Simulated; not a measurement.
# 4-layer alpha-Al2Se3 ferroelectric layer (AB) in a perpendicular field

What dipole does a perpendicular field induce in the 4-layer alpha-Al2Se3 ferroelectric layer (AB)? A positive field points along +c.

Calculated with an electronic-structure code; plane-wave DFT, PBE-D3(BJ), built-in PAW.

### 1. The starting structure

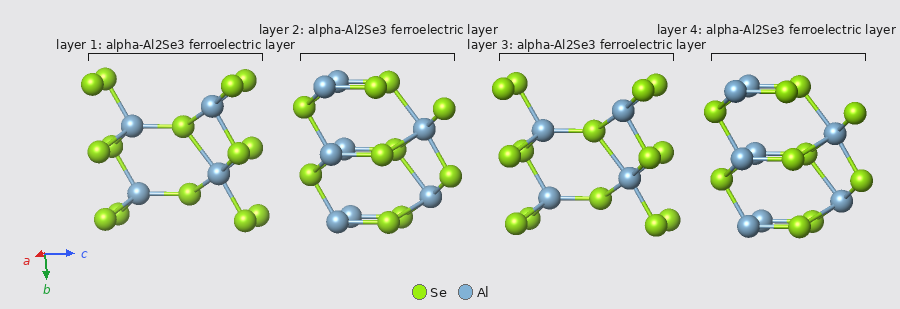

Start, viewed from the side, with the c axis across the page; selenium green, aluminium light blue. 1×2×1 cells are drawn. Bonds to atoms that aren't drawn are left out. Some periodic images of atoms are drawn too.

The cell holds 20 atoms: 12 Se and 8 Al. Its edges and angles: a = 3.790 Å, b = 3.790 Å, c = 102.448 Å, α = 90.0°, β = 90.0°, γ = 120.0°. Regions: layer 1: alpha-Al2Se3 ferroelectric layer, 5 atoms (3 Se and 2 Al); layer 2: alpha-Al2Se3 ferroelectric layer, 5 atoms (3 Se and 2 Al); layer 3: alpha-Al2Se3 ferroelectric layer, 5 atoms (3 Se and 2 Al); layer 4: alpha-Al2Se3 ferroelectric layer, 5 atoms (3 Se and 2 Al). Vacuum lies along c.

### 2. Relaxation

The starting cell is a guess, so the in-plane lattice and the atoms are relaxed first, with the slab cut off from its images along the normal.

Input file input.yaml:

```yaml
crystal:
  lattice:
    - [3.79, 0.0, 0.0]
    - [-1.895, 3.2822362803, 0.0]
    - [0.0, 0.0, 102.448473841]
  atoms:
    - { symbol: Se, position: [0.0, 0.0, 0.3255294955] }
    - { symbol: Al, position: [0.3333333333, 0.6666666667, 0.3379258429] }
    - { symbol: Se, position: [0.3333333333, 0.6666666667, 0.3614498634] }
    - { symbol: Al, position: [0.6666666667, 0.3333333333, 0.3778691571] }
    - { symbol: Se, position: [0.0, 0.0, 0.3900704126] }
    - { symbol: Se, position: [0.6666666667, 0.3333333333, 0.4203295261] }
    - { symbol: Al, position: [0.0, 0.0, 0.4327258735] }
    - { symbol: Se, position: [0.0, 0.0, 0.456249894] }
    - { symbol: Al, position: [0.3333333333, 0.6666666667, 0.4726691878] }
    - { symbol: Se, position: [0.6666666667, 0.3333333333, 0.4848704432] }
    - { symbol: Se, position: [0.0, 0.0, 0.5151295568] }
    - { symbol: Al, position: [0.3333333333, 0.6666666667, 0.5275259042] }
    - { symbol: Se, position: [0.3333333333, 0.6666666667, 0.5510499247] }
    - { symbol: Al, position: [0.6666666667, 0.3333333333, 0.5674692184] }
    - { symbol: Se, position: [0.0, 0.0, 0.5796704739] }
    - { symbol: Se, position: [0.6666666667, 0.3333333333, 0.6099295874] }
    - { symbol: Al, position: [0.0, 0.0, 0.6223259349] }
    - { symbol: Se, position: [0.0, 0.0, 0.6458499554] }
    - { symbol: Al, position: [0.3333333333, 0.6666666667, 0.6622692491] }
    - { symbol: Se, position: [0.6666666667, 0.3333333333, 0.6744705045] }
  periodic: [true, true, false]
kpoints:
  mp_grid: { grid: [12, 12, 1] }
hamiltonian:
  xc: pbe
  dispersion: d3bj
scf:
  occupations: { method: fermi_dirac, width: 0.05 }
  convergence: { dr2_threshold: 1.0e-09 }
relax:
  f_tol: 0.004
  max_steps: 90
  cell: {}
output:
  write_potential: true
  write_density: true
  volumetric_format: npy
```

Command:

```console
> dft run input.yaml --threads 4 --pin off --max-ram 16384MiB --backend cpu --events-out ev --progress --plain --runs-dir out
```

Numbers of over 12 decimals in the logs are rounded to 6 here.

The log of the run:

```text
Warning: relax.cell: scf.convergence.dr2_threshold = 1e-9 eV is looser than the 9.5560139369e-11 eV advised for a relaxation that steers and ends on the stress (1e-10 eV for each atom of the cell: 20, times the square of relax.cell.stress_2d_tol = 0.05 N/m over 45.7 Å (the atoms' height at the walk's start and 5 Å past either face), 1.093e-2 GPa, over a crystal's default 0.05). What an SCF threshold leaves in a stress goes as its square root, and in the free energy as the threshold itself, and one threshold admits the most on a small cell: [figures from the program's tests cut] Set scf.convergence.dr2_threshold to 9.5560139369e-11 eV or tighter. [rest of the remark cut]
Engine: dft, aarch64-unknown-linux-gnu
Pseudopotentials: kind: paw
Pseudopotential: Se, paw, valence charge 16, recommended cutoff 420 eV (normal), Se.paw
Pseudopotential: Al, paw, valence charge 3, recommended cutoff 420 eV (normal), Al.paw
Functional definition: PBE
  parameter kappa = 0.804
  parameter beta = 0.066725
  exchange = pbe_x(kappa = kappa, mu = beta*pi^2/3)
  correlation = pbe_c(beta = beta)
Crystal: 20 atoms, lattice volume = 1274.426 Å³
Basis set: ecut = 420 eV, 24991 PW (Γ), exchange–correlation on 54×54×1440 points (8 copies of the dense FFT grid, shifted against one another)
Bands: 130, of which v1, the nominal top of the filled ones, is band 108 counted from 1 (107 counted from 0)
Symmetry: 6 space group operations
Space group: P3m1 (ITA 156), of the structure as read, at distance tolerance 1.1e-4 Å
k-points: 19 of 144 (time reversal used)
Non-local potential: Se, projectors of the file, l = 0: 2, l = 1: 2, l = 2: 3, l = 3: 1
Non-local potential: Al, projectors of the file, l = 0: 2, l = 1: 2, l = 2: 1
PAW form: soft (Blöchl's): semilocal exchange-correlation on the pseudo side does not see the compensation charge
PAW one-centre angular grid: Se, 590 points (default); XC on 64 Gauss nodes
PAW one-centre angular grid: Al, 110 points (default); XC on 64 Gauss nodes
Initial density: superposition of atomic densities (neutral atoms: chi_scale 0, normalization atom), corrected by the library's trained network
Initial wavefunctions: pseudopotential atomic-orbital guess
Functional: x = pbe(κ = 0.804, μ = 0.219515), c = pbe(β = 0.066725)
SCF iter   1: F=—  HF=-69950.813816 eV  |F-HF|=—  |Δ(HF+E_count)|=         —  Δρ=1.71e-3  dr2=4.37e0  ethr=1.77e-3  ⟨swp⟩=10.7  Hψ=12560  notcnv=0  defer=120
preconditioner: auto → LDOS  [metal: Δε(μ)=0.083 eV  Ē_g=9.124 eV  σ=0.050 eV  W_gap=0.36  n_scr=192 (ndim 8)  ℏωp=10.2 eV  f_vac=0.618  D(μ)=0.82/eV (n_scr^D=10)  β→1.0]
SCF iter   2: F=—  HF=-69951.249893 eV  |F-HF|=—  |Δ(HF+E_count)|=   4.36e-1  Δρ=5.26e-3  dr2=4.69e0  ethr=1.77e-3  ⟨swp⟩=3.9  Hψ=3756  notcnv=0  defer=246
SCF iter   3: F=—  HF=-69950.918416 eV  |F-HF|=—  |Δ(HF+E_count)|=   3.31e-1  Δρ=3.67e-3  dr2=2.25e0  ethr=1.77e-3  ⟨swp⟩=2.6  Hψ=3123  notcnv=0  defer=235
SCF iter   4: F=—  HF=-69950.688898 eV  |F-HF|=—  |Δ(HF+E_count)|=   2.30e-1  Δρ=2.31e-3  dr2=1.28e0  ethr=1.04e-3  ⟨swp⟩=3.5  Hψ=4400  notcnv=0  defer=230
SCF iter   5: F=—  HF=-69950.638016 eV  |F-HF|=—  |Δ(HF+E_count)|=   5.09e-2  Δρ=2.92e-3  dr2=3.05e1  ethr=5.94e-4  ⟨swp⟩=4.4  Hψ=4651  notcnv=0  defer=247  recentre
SCF iter   6: F=—  HF=-69950.618645 eV  |F-HF|=—  |Δ(HF+E_count)|=   1.94e-2  Δρ=6.80e-4  dr2=1.01e0  ethr=5.94e-4  ⟨swp⟩=2.9  Hψ=3507  notcnv=0  defer=237
SCF iter   7: F=—  HF=-69950.595979 eV  |F-HF|=—  |Δ(HF+E_count)|=   2.27e-2  Δρ=4.30e-4  dr2=9.19e-1  ethr=4.67e-4  ⟨swp⟩=2.3  Hψ=3360  notcnv=0  defer=237
SCF iter   8: F=—  HF=-69950.566527 eV  |F-HF|=—  |Δ(HF+E_count)|=   2.95e-2  Δρ=4.10e-4  dr2=7.29e-1  ethr=4.25e-4  ⟨swp⟩=2.2  Hψ=2703  notcnv=0  defer=239
SCF iter   9: F=—  HF=-69950.552768 eV  |F-HF|=—  |Δ(HF+E_count)|=   1.38e-2  Δρ=3.95e-4  dr2=6.39e-1  ethr=3.38e-4  ⟨swp⟩=2.0  Hψ=3112  notcnv=0  defer=243
SCF iter  10: F=—  HF=-69950.534731 eV  |F-HF|=—  |Δ(HF+E_count)|=   1.80e-2  Δρ=3.58e-4  dr2=5.12e-1  ethr=2.96e-4  ⟨swp⟩=2.1  Hψ=2673  notcnv=0  defer=247
SCF iter  11: F=—  HF=-69950.516092 eV  |F-HF|=—  |Δ(HF+E_count)|=   1.86e-2  Δρ=1.57e-4  dr2=3.73e-2  ethr=2.37e-4  ⟨swp⟩=2.9  Hψ=3323  notcnv=0  defer=229
SCF iter  12: F=—  HF=-69950.518546 eV  |F-HF|=—  |Δ(HF+E_count)|=   2.45e-3  Δρ=2.33e-4  dr2=2.32e-1  ethr=1.73e-5  ⟨swp⟩=2.0  Hψ=2935  notcnv=0  defer=229
SCF iter  13: F=—  HF=-69950.516787 eV  |F-HF|=—  |Δ(HF+E_count)|=   1.76e-3  Δρ=2.47e-4  dr2=2.48e-1  ethr=1.73e-5  ⟨swp⟩=1.9  Hψ=2962  notcnv=0  defer=227
SCF iter  14: F=—  HF=-69950.515284 eV  |F-HF|=—  |Δ(HF+E_count)|=   1.50e-3  Δρ=3.87e-5  dr2=6.99e-4  ethr=1.73e-5  ⟨swp⟩=1.7  Hψ=2407  notcnv=0  defer=227
SCF iter  15: F=—  HF=-69950.516910 eV  |F-HF|=—  |Δ(HF+E_count)|=   1.63e-3  Δρ=2.56e-4  dr2=2.78e-1  ethr=3.23e-7  ⟨swp⟩=3.0  Hψ=3345  notcnv=0  defer=227
SCF iter  16: F=—  HF=-69950.515197 eV  |F-HF|=—  |Δ(HF+E_count)|=   1.71e-3  Δρ=2.06e-5  dr2=1.11e-3  ethr=3.23e-7  ⟨swp⟩=2.7  Hψ=2817  notcnv=0  defer=227
SCF iter  17: F=—  HF=-69950.515199 eV  |F-HF|=—  |Δ(HF+E_count)|=   2.46e-6  Δρ=1.99e-5  dr2=1.48e-3  ethr=3.23e-7  ⟨swp⟩=2.1  Hψ=3142  notcnv=0  defer=224
SCF iter  18: F=—  HF=-69950.515191 eV  |F-HF|=—  |Δ(HF+E_count)|=   8.86e-6  Δρ=8.04e-6  dr2=2.31e-4  ethr=3.23e-7  ⟨swp⟩=1.9  Hψ=2751  notcnv=0  defer=224
SCF iter  19: F=—  HF=-69950.515190 eV  |F-HF|=—  |Δ(HF+E_count)|=   3.40e-7  Δρ=1.85e-6  dr2=1.34e-6  ethr=1.07e-7  ⟨swp⟩=1.6  Hψ=2412  notcnv=0  defer=224
SCF iter  20: F=—  HF=-69950.515384 eV  |F-HF|=—  |Δ(HF+E_count)|=   1.94e-4  Δρ=2.38e-6  dr2=1.19e-5  ethr=6.22e-10  ⟨swp⟩=3.3  Hψ=3933  notcnv=0  defer=224
SCF iter  21: F=—  HF=-69950.515384 eV  |F-HF|=—  |Δ(HF+E_count)|=   7.11e-8  Δρ=1.26e-6  dr2=1.92e-6  ethr=6.22e-10  ⟨swp⟩=1.9  Hψ=2471  notcnv=0  defer=224
SCF iter  22: F=—  HF=-69950.515384 eV  |F-HF|=—  |Δ(HF+E_count)|=   1.04e-8  Δρ=3.99e-7  dr2=2.36e-8  ethr=6.22e-10  ⟨swp⟩=2.0  Hψ=2860  notcnv=0  defer=224
SCF iter  23: F=—  HF=-69950.515384 eV  |F-HF|=—  |Δ(HF+E_count)|=   3.22e-9  Δρ=2.82e-7  dr2=2.34e-9  ethr=1.09e-11  ⟨swp⟩=3.0  Hψ=3514  notcnv=0  defer=224
SCF iter  24: F=-69950.515384 eV  HF=-69950.515384 eV  |F-HF|=7.92e-9  |Δ(HF+E_count)|=   1.64e-9  Δρ=1.53e-7  dr2=3.97e-10  ethr=1.00e-12  ⟨swp⟩=9.6  Hψ=14418  notcnv=0
SCF 1 converged in 24 iterations: F = -69950.515384 eV  dr2 = 3.97e-10
  greatest PAW one-centre occupation: 1.000 electrons in one spin orbital (limit 2), on the Se atom at site 17 (counted from 0), in its partial waves of l = 2
[...]
preconditioner: auto → LDOS  [metal: Δε(μ)=0.058 eV  Ē_g=9.429 eV  σ=0.050 eV  W_gap=0.28  n_scr=192 (ndim 8)  ℏωp=10.3 eV  f_vac=0.630  D(μ)=1.45/eV (n_scr^D=14)  β→1.0]
SCF iter   2: F=—  HF=-69951.454007 eV  |F-HF|=—  |Δ(HF+E_count)|=   2.97e-4  Δρ=3.24e-6  dr2=4.14e-7  ethr=7.75e-11  ⟨swp⟩=5.1  Hψ=8290  notcnv=0  defer=2
SCF iter   3: F=—  HF=-69951.454006 eV  |F-HF|=—  |Δ(HF+E_count)|=   1.67e-7  Δρ=2.80e-6  dr2=9.78e-7  ethr=7.75e-11  ⟨swp⟩=3.6  Hψ=5056  notcnv=0  defer=1
SCF iter   4: F=—  HF=-69951.454006 eV  |F-HF|=—  |Δ(HF+E_count)|=   1.10e-7  Δρ=1.34e-6  dr2=1.62e-7  ethr=7.75e-11  ⟨swp⟩=3.4  Hψ=4082  notcnv=0  defer=1
SCF iter   5: F=—  HF=-69951.454006 eV  |F-HF|=—  |Δ(HF+E_count)|=   1.23e-8  Δρ=8.15e-7  dr2=1.90e-8  ethr=7.50e-11  ⟨swp⟩=2.7  Hψ=3293  notcnv=0  defer=1
SCF iter   6: F=—  HF=-69951.454006 eV  |F-HF|=—  |Δ(HF+E_count)|=   4.19e-9  Δρ=4.22e-7  dr2=3.61e-9  ethr=8.80e-12  ⟨swp⟩=3.1  Hψ=3668  notcnv=0  defer=1
SCF iter   7: F=-69951.454006 eV  HF=-69951.454006 eV  |F-HF|=1.41e-9  |Δ(HF+E_count)|=  4.37e-11  Δρ=2.01e-7  dr2=8.02e-10  ethr=1.00e-12  ⟨swp⟩=17.3  Hψ=19720  notcnv=0
SCF 9 converged in 7 iterations: F = -69951.454006 eV  dr2 = 8.02e-10
  Residual-converged pass: ⟨swp⟩=1.1  Hψ=2547  notcnv=0  max |occ|·‖R‖ = 7.0e-9 eV (tolerance 1.0e-8 eV)  dr2=8.02e-10  dr2_onsite=5.07e-11  max |Δocc| = 5.9e-13
relax step   9: F+E_penalty+E_count = -69951.45400625 eV  Δ(F+E_penalty+E_count) = +1.516e-3 eV  max|allowed force component| = 7.185e-4 eV/Å  Δτ_max = 0.0000 Å  P = -0.032 N/m  Ω = 1239.616 Å³  fix = [c, alpha, beta]  reactions: c -0.000 N/m  stress off target by 3.20e-2 N/m on what of the cell is left free  SCF on the basis re-selected at this cell (its energy is not comparable with the rows above)  (7 SCF iters)
basis re-selected at this cell: Δ(F+E_penalty+E_count) = +1.516e-3 eV, ΔP = -0.014 N/m vs the last step (what re-selecting the basis moved, of the pressure what is left beyond the Pulay correction that the steps carried, after the strain that the cell walked since its last selection, with what the two solves' SCF thresholds leave and, on support functions, any second-order correction that the steps lacked; it is no measure of the basis error at this ecutwfc). The dense FFT grid was sized anew with the basis: this SCF ran on 25×25×720 points, the steps before it on 27×27×720, so part of this shift can come from that change (see relax.cell in the input reference). [rest of the remark cut]
WARN: The output density's exchange-correlation potential varies sharply where the density is thin. Do not read a vacuum level from v_tot or v_xc, or from such a field of the output density. On a cell that repeats whose density bears no net charge and no dipole along the vacuum's axis use v_es (v_loc + v_h of the components); under efield.dipole_correction with no amplitude use v_es + v_field, which holds any externa [...]
SCF converged after 7 iterations
Free energy (F): -69951.454006 eV
Harris-Foulkes:  -69951.454006 eV  (|F-HF|=1.41e-9)
Internal energy: -69951.442735 eV  (E = F + TS)
E sigma→0 (E₀):  -69951.448370 eV
Entropy (-TS):   -0.011272 eV (-0.564 meV/atom)
Fermi energy:    -4.700643 eV
--- Per-component energies (eV) ---
  E_band       = -7353.554803
  E_kinetic    = 1621.150136
  E_local      = -4616302.761568  (includes V_loc(G=0)·N_el)
  E_nonlocal   = -7075.414084
  E_hartree    = 2306607.838387
  E_xc         = -1575.920558
  E_vxc        = -1419.991000  (∫ρ·V_xc dr)
  E_paw        = -26668.758165  (= ΣΔE_a)
  E_vpaw       = 2607.779111  (= ΣTr[D̂ρ^β])
  E_aug_tail   = -0.007151  (compensation charges beyond the density's cutoff)
  E_ewald      = 2273448.616669
  E_disp       = -6.186401  (pairwise vdW)
  E_smearing   = -0.011272  (= −TS)
  E_closure    = -0.000000  (closes the sum)
  Σ components = -69951.454006   (vs F -69951.454006, Δ=0.00e0)
--- Forces (eV/Å), atoms counted from 1 ---
  atom   1  Se     0.00000000     0.00000000    -0.00009726
  atom   2  Al     0.00000000    -0.00000000    -0.00020326
  atom   3  Se    -0.00000000     0.00000000     0.00030734
  atom   4  Al     0.00000000     0.00000000    -0.00030495
  atom   5  Se     0.00000000    -0.00000000    -0.00025718
  atom   6  Se    -0.00000000     0.00000000     0.00053551
  atom   7  Al     0.00000000    -0.00000000    -0.00025480
  atom   8  Se     0.00000000     0.00000000     0.00050665
  atom   9  Al     0.00000000     0.00000000     0.00071904
  atom  10  Se     0.00000000    -0.00000000    -0.00002402
  atom  11  Se     0.00000000     0.00000000    -0.00026298
  atom  12  Al     0.00000000    -0.00000000    -0.00025580
  atom  13  Se     0.00000000     0.00000000    -0.00028743
  atom  14  Al     0.00000000     0.00000000    -0.00062655
  atom  15  Se     0.00000000    -0.00000000    -0.00007888
  atom  16  Se     0.00000000     0.00000000     0.00019752
  atom  17  Al     0.00000000    -0.00000000    -0.00037216
  atom  18  Se    -0.00000000     0.00000000     0.00062064
  atom  19  Al     0.00000000     0.00000000    -0.00019427
  atom  20  Se     0.00000000    -0.00000000     0.00034375
  max |Σ_I F_I| component: 1.09e-5 eV/Å
--- 2D stress c σ (N/m, compression-positive) ---
       -0.032041      -0.000000       0.000000
       -0.000000      -0.032041      -0.000000
        0.000000      -0.000000      -0.000000
  P = ½ c Tr σ = -0.0320 N/m
--- Band table (eV; the first three rows and the last of 19) ---
  k-point 0: bands = [... 104 lower, -5.2228, -5.2228, -4.7688, -4.7688, -4.4906, -3.7606, -3.1920, -3.1176, ... 18 higher]
  k-point 1: bands = [... 104 lower, -5.4183, -5.3299, -5.1137, -4.7263, -4.0697, -3.3311, -2.8017, -2.7404, ... 18 higher]
  k-point 2: bands = [... 104 lower, -5.7437, -5.5435, -5.3476, -4.7526, -3.6109, -2.9859, -2.8241, -2.4552, ... 18 higher]
  k-point 18: bands = [... 104 lower, -6.7247, -6.4352, -5.8340, -5.1831, -4.2525, -3.6949, -3.1502, -3.0087, ... 18 higher]
  the weakly bound empty levels are not read free of the cell's end (no_gap_told)
--- Relaxed structure (8 steps of the walk, 8 accepted, 1 SCFs on fresh bases) ---
  F+E_penalty+E_count = -69951.45400625 eV   max|allowed force component| = 7.185e-4 eV/Å   (the final SCF, on the basis selected at the relaxed cell)
  cell:  # Å, volume = 1239.6157 Å³
    - [3.737881, 0, 0]
    - [-1.868941, 3.237100, 0]
    - [0, 0, 102.448473841]
  atoms:
    - { symbol: Se, position: [3.933561399653739e-18, 7.86712279930748e-18, 0.332340] }
    - { symbol: Al, position: [0.333333, 0.666667, 0.343372] }
    - { symbol: Se, position: [0.333333, 0.666667, 0.366029] }
    - { symbol: Al, position: [0.666667, 0.333333, 0.381112] }
    - { symbol: Se, position: [1.8494854092122535e-18, 3.698970818424506e-18, 0.393273] }
    - { symbol: Se, position: [0.666667, 0.333333, 0.424242] }
    - { symbol: Al, position: [1.4229083365231452e-18, 2.8458166730462888e-18, 0.435190] }
    - { symbol: Se, position: [9.553004304452839e-19, 1.910600860890568e-18, 0.457904] }
    - { symbol: Al, position: [0.333333, 0.666667, 0.472921] }
    - { symbol: Se, position: [0.666667, 0.333333, 0.485103] }
    - { symbol: Se, position: [2.6035585438145296e-19, 5.2071170876290785e-19, 0.515580] }
    - { symbol: Al, position: [0.333333, 0.666667, 0.526535] }
    - { symbol: Se, position: [0.333333, 0.666667, 0.549253] }
    - { symbol: Al, position: [0.666667, 0.333333, 0.564263] }
    - { symbol: Se, position: [-1.8620452992238986e-18, -3.724090598447797e-18, 0.576446] }
    - { symbol: Se, position: [0.666667, 0.333333, 0.607451] }
    - { symbol: Al, position: [-2.266140202575507e-18, -4.532280405151012e-18, 0.618402] }
    - { symbol: Se, position: [-2.7253441645753515e-18, -5.450688329150701e-18, 0.641131] }
    - { symbol: Al, position: [0.333333, 0.666667, 0.656278] }
    - { symbol: Se, position: [0.666667, 0.333333, 0.668555] }
```

The job ended after 28 min (4 threads of Arm Neoverse V1, shared host; peak memory 4.4 GiB; 1.8 h of CPU time).

Relaxation path:

```
step  energy less that of the first step (eV)  largest force component (eV/Å)  volume (Å³)
   1                                   0.0000                          1.2685      1274.43
   2                                  -0.8472                          0.3761      1251.57
   3                                  -0.9104                          0.1799      1234.01
   4                                  -0.9292                          0.0556      1235.16
   5                                  -0.9383                          0.1030      1237.52
   6                                  -0.9399                          0.0379      1239.29
   7                                  -0.9401                          0.0137      1239.74
   8                                  -0.9401                          0.0007      1239.62
  9*                                  -0.9386                          0.0007      1239.62
```

Relaxation steps marked * repeat the geometry before them on a plane-wave basis chosen anew for their cell, so energy and pressure can jump there.

The run keeps the 6 symmetry operations that it works with, so distortions that break them were not tested.

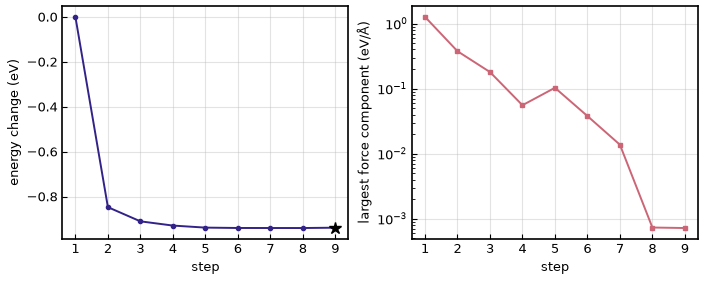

Energy and largest force along the relaxation. Stars mark steps on a basis chosen anew.

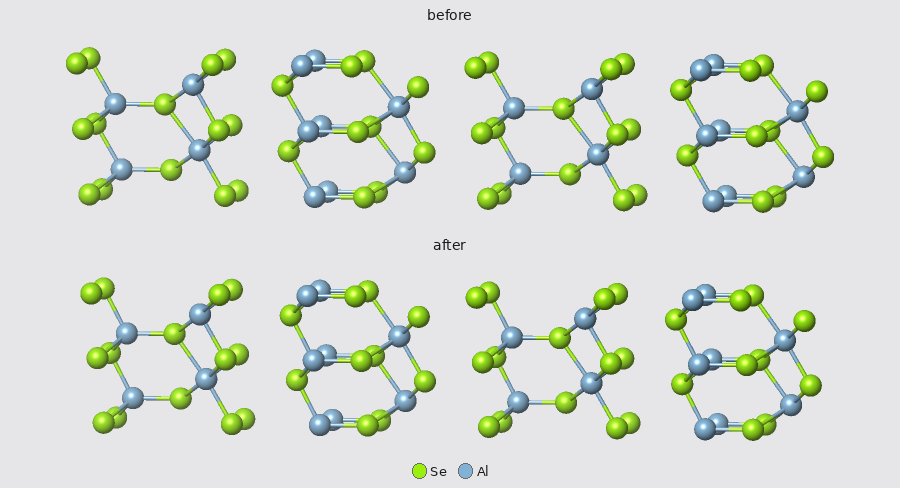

The structure before and after the relaxation, drawn at the same scale. Bonds to atoms that aren't drawn are left out.

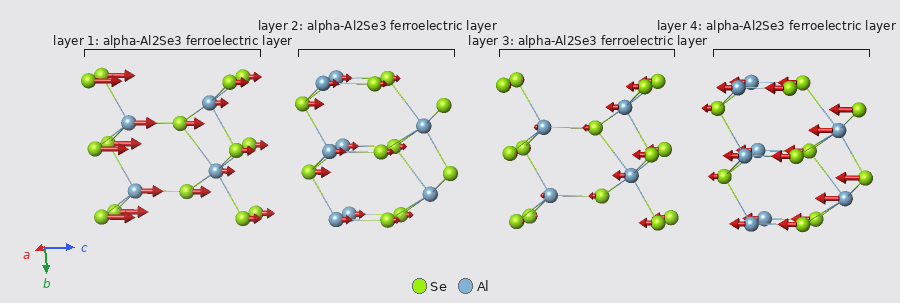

Displacements in the relaxation, exaggerated, measured against the changing cell; the longest in the cell stands for 0.70 Å. Bonds to atoms that aren't drawn are left out. 1×2×1 cells are drawn. Some periodic images of atoms are drawn too.

```
cell as run  before  after  change
      a (Å)   3.790  3.738  -1.4 %
      b (Å)   3.790  3.738  -1.4 %
```

The atoms that moved most (Å, along periodic axes as changes of fractional coordinates times the final cell, across vacuum about the mean position):

```
atom     dx     dy      dz  length
 Se1  0.000  0.000   0.698   0.698
Al19  0.000  0.000  -0.614   0.614
Se20  0.000  0.000  -0.606   0.606
 Al2  0.000  0.000   0.558   0.558
Se18  0.000  0.000  -0.483   0.483
 Se3  0.000  0.000   0.469   0.469
Al17  0.000  0.000  -0.402   0.402
 Se6  0.000  0.000   0.401   0.401
```

The relaxed structure:

```cif
data_structure
_symmetry_space_group_name_H-M 'P 1'
_symmetry_Int_Tables_number 1
_cell_length_a 3.7379
_cell_length_b 3.7379
_cell_length_c 102.4485
_cell_angle_alpha 90.000
_cell_angle_beta 90.000
_cell_angle_gamma 120.000
_cell_volume 1239.62
loop_
_atom_site_label
_atom_site_type_symbol
_atom_site_fract_x
_atom_site_fract_y
_atom_site_fract_z
_atom_site_occupancy
Se1 Se 0.00000 0.00000 0.33234 1
Al2 Al 0.33333 0.66667 0.34337 1
Se3 Se 0.33333 0.66667 0.36603 1
Al4 Al 0.66667 0.33333 0.38111 1
Se5 Se 0.00000 0.00000 0.39327 1
Se6 Se 0.66667 0.33333 0.42424 1
Al7 Al 0.00000 0.00000 0.43519 1
Se8 Se 0.00000 0.00000 0.45790 1
Al9 Al 0.33333 0.66667 0.47292 1
Se10 Se 0.66667 0.33333 0.48510 1
Se11 Se 0.00000 0.00000 0.51558 1
Al12 Al 0.33333 0.66667 0.52654 1
Se13 Se 0.33333 0.66667 0.54925 1
Al14 Al 0.66667 0.33333 0.56426 1
Se15 Se 0.00000 0.00000 0.57645 1
Se16 Se 0.66667 0.33333 0.60745 1
Al17 Al 0.00000 0.00000 0.61840 1
Se18 Se 0.00000 0.00000 0.64113 1
Al19 Al 0.33333 0.66667 0.65628 1
Se20 Se 0.66667 0.33333 0.66856 1
```

This step gave:

- energy at zero smearing: -69951.4484 eV

The lattice constant a goes from 3.790 to 3.738 Å.

(Part 1 of 2 ends here.)

[Logs are printed without paths, hosts, clocks, repeated set-up lines and the standing remarks that a program may print on its own settings, such as how far it seeks lower states.]

[Hosts, paths, dates, database ids (printed as entryN), source tags and the programs' standing remarks are cut or masked in the printed files.]

[Maps of the electrostatic potential energy from the program leave out the sawtooth potential of an applied field or a dipole correction, so their vacuum need not be flat; planar profiles and work functions include it.]
